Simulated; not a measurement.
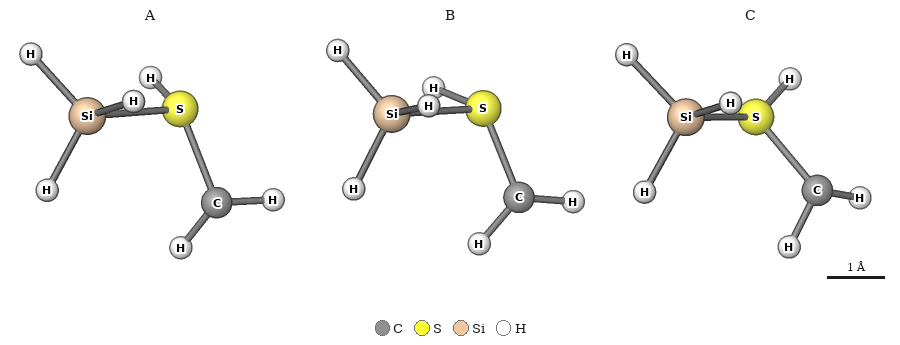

3 geometries from one relaxation of CH6SSi, in shuffled order. A ball-and-stick model, seen from a free direction.

The run was meant to prepare an end point of a later path (hydrogen shift) calculation, from a guessed geometry; whether the relaxed structure still is that end point isn't judged here.

The calculation used RKS PBE/cc-pVDZ. Settings: no spin polarisation; force threshold 0.02 eV/Å; at most 50 steps.

Question: Put them in the order of the run, from the start to the converged end.

Answer: C, A, B. They are steps 0, 4, 14, at +52.5 kcal/mol, +6.72 kcal/mol relative to the last. An H atom moves most after the best rigid fit: 1.02 Å. By element the largest moves are H 1.02 Å, S 0.54 Å, Si 0.13 Å, C 0.13 Å. Near-neighbour distances that change, for instance: H–S 1.380 → 1.477 Å, H–Si 1.425 → 1.500 Å, S–Si 2.136 → 2.208 Å, C–H 1.142 → 1.104 Å. Among the angles between lasting bonds that change: Si–S–H 150.3° → 94.7°, C–S–H 104.0° → 121.8°, H–C–H 103.8° → 115.2°. Over 12 accepted moves (14 points after the start) the energy falls by 52.5 kcal/mol. The largest force component goes from 2 to 0.011 eV/Å. The line search rejected the trial steps at points 9, 11 of the run, counted from 0.

Time and hardware: the PBE/cc-pVDZ relaxation behind this (9 atoms in its input) took 36 s (wall time) on one thread (processor not recorded). Launch command: `dft run input.yaml --threads 1 --pin off --max-ram 2048MiB --backend cpu --events-out ev --progress --plain --runs-dir out`. The program was a development build.
